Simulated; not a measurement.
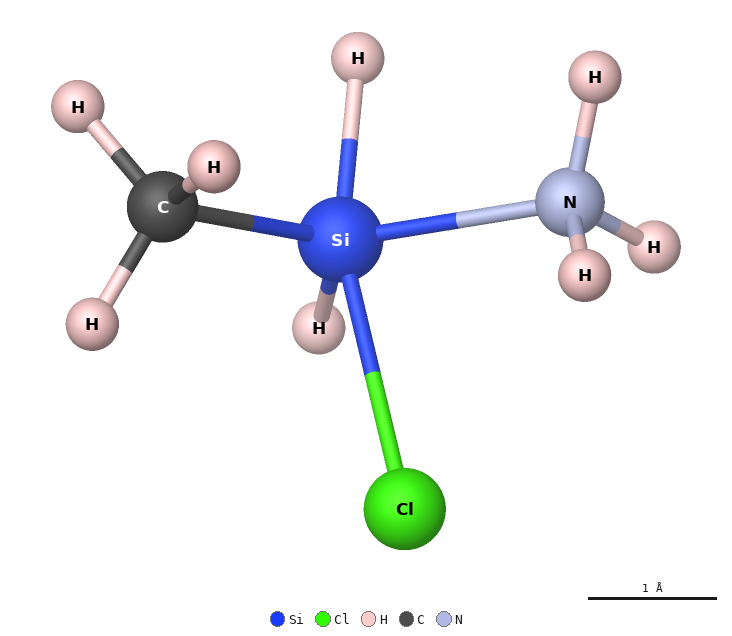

A ball-and-stick model of a molecule. Every bond is drawn as one stick, whatever its order.

The geometry was computed by an optimisation with PBE0-D4/def2-TZVP.

Give the formula.

Answer. CH8ClNSi, 12 atoms: 1 carbon, 8 hydrogen, 1 chlorine, 1 nitrogen and 1 silicon.

Count the bonded pairs by element.

Answer. 3 N–H, 3 C–H, 2 Si–H, 1 Cl–Si, 1 C–Si, 1 N–Si. Sticks follow a distance rule.

Give the symmetry (Schoenflies symbol).

Answer. C1.

Time and hardware: the PBE0-D4/def2-TZVP run behind this (12 atoms in its input) took 99 s on 4 threads of Arm Neoverse V1. The host was shared, and the program was a development build.
